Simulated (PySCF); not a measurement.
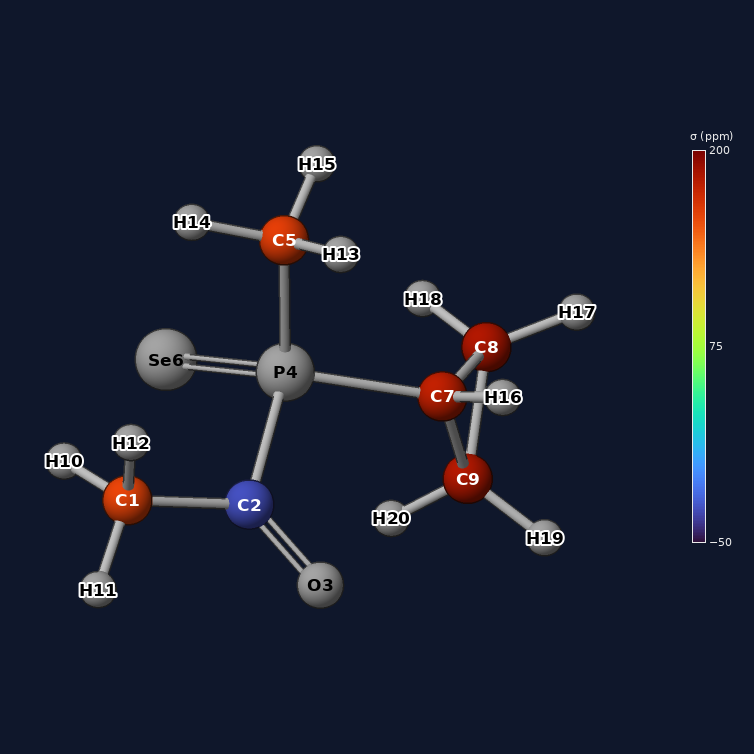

Atoms are coloured by their isotropic NMR shieldings (C only, the others grey). The geometry was computed by an optimisation with GFN2-xTB. No frequency run is at hand to confirm it as a minimum. Level of theory: GIAO PBE0/pcSseg-1 NMR shielding, non-relativistic, gas phase (PySCF 2.14.0).

Give the isotropic NMR shieldings of the C atoms atom by atom.

```csv
atom,σ (ppm)
C1,159.8
C2,−29.2
C5,162.4
C7,178.1
C8,183.8
C9,182.6
```

The geometry is semi-empirical. Around P, Se such bond lengths and angles can be off by a tenth of an ångström or more and by several degrees, and values that hang on the shape move with them.

Cost: the PBE0/pcSseg-1 NMR shielding run behind this (20 atoms in its input) took 2.6 min of wall time on one thread (processor not recorded).
